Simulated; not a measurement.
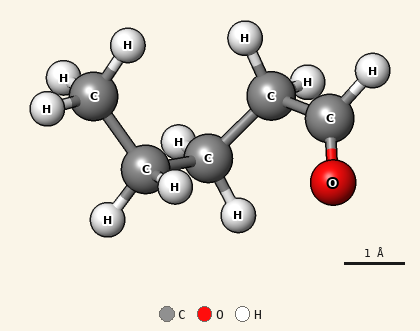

Fig. 1: The structure as given in the input (ball-and-stick view, seen at a tilt). Bond lengths as drawn: C–C 1.50 to 1.53 Å, C–H 1.09 to 1.11 Å and C–O 1.20 Å.

C$_{5}$H$_{10}$O: single-point calculation

- system: C$_{5}$H$_{10}$O, SMILES CCCCC=O
- method: B2PLYP/def2-TZVP, RKS

The geometry comes from this level: PBE0-D4/def2-TZVP.

### Input
```yaml
crystal:
  periodic: [false, false, false]
  atoms:
    - {symbol: C, position_ang: [-1.124700, -0.321870, 1.564460]}
    - {symbol: C, position_ang: [0.261400, 0.177520, 1.190280]}
    - {symbol: C, position_ang: [0.869950, -0.524240, -0.019420]}
    - {symbol: C, position_ang: [0.124010, -0.294720, -1.321710]}
    - {symbol: C, position_ang: [0.242330, 1.087510, -1.889240]}
    - {symbol: O, position_ang: [0.939170, 1.960320, -1.448390]}
    - {symbol: H, position_ang: [-1.121320, -1.400540, 1.748310]}
    - {symbol: H, position_ang: [-1.485780, 0.166980, 2.471920]}
    - {symbol: H, position_ang: [-1.860480, -0.123360, 0.780740]}
    - {symbol: H, position_ang: [0.235710, 1.255070, 1.006640]}
    - {symbol: H, position_ang: [0.933960, 0.031990, 2.041470]}
    - {symbol: H, position_ang: [0.913590, -1.601520, 0.174010]}
    - {symbol: H, position_ang: [1.901390, -0.184560, -0.147520]}
    - {symbol: H, position_ang: [0.485450, -0.969610, -2.110640]}
    - {symbol: H, position_ang: [-0.945270, -0.526050, -1.239270]}
    - {symbol: H, position_ang: [-0.369410, 1.267120, -2.801660]}
basis:
  gaussian:
    orbitals: def2-TZVP
    fitting: {mean_field: def2-universal-jkfit, correlation: cc-pVTZ-rifit}
hamiltonian:
  xc: {name: B2PLYP}
```

Launch command:
```bash
dft run job.yaml --threads 1 --pin off --max-ram 3480MiB --events-out events.jsonl --progress --plain --runs-dir runs
```

### What the program printed
```
Functional definition: B2PLYP
  name "B2PLYP"
  parameter a = 0.53
  parameter c = 0.27
  exchange = (1 - a)*b88_x + a*exact_x
  correlation = (1 - c)*lyp_c + c*(mp2_os + mp2_ss)
632 factors; integrals over basis functions are off by at most 8.8e-1 eV
786 factors; integrals over basis functions are off by at most 4.4e-1 eV
mean field evaluation 1: about -7373.4351 eV, gradient 6.2e1 eV
mean field evaluation 2: about -7373.4328 eV, gradient 6.2e1 eV
mean field evaluation 4: about -7381.6438 eV, gradient 1.1e1 eV
mean field evaluation 8: about -7381.8557 eV, gradient 6.9e-2 eV
mean field evaluation 16: about -7381.8557 eV, gradient 3.2e-5 eV
mean field -7381.85568320 eV, -271.2781927562 hartree, gradient 1.1e-6 eV, S^2 0.000000; 0 other end points of the search recorded, 0 dependent functions left out
6 core orbitals not correlated: weight in the atoms' cores, before any rotation towards them, 1.000 or more for the frozen orbitals, at most 0.000 for the correlated occupied ones
reference -7381.85587578 eV, -271.2781998333 hartree; 18, 18 occupied and 222, 222 virtual orbitals, 786 factors
second order -35.02283669 eV of doubles, -0.00000000 eV of singles
Total energy: -7391.31204169 eV, -271.6257075207 hartree
```

### Key numbers

- outcome: converged
- total energy: −271.625708 hartree
- SCF energy: −271.278200 hartree
- basis functions: 246
- SCF solution under orbital rotations: stable
- hardware: 1 thread of Arm Neoverse V1, 24 GiB of memory available, shared host
- wall time: 17 s
- peak memory: 0.54 GiB
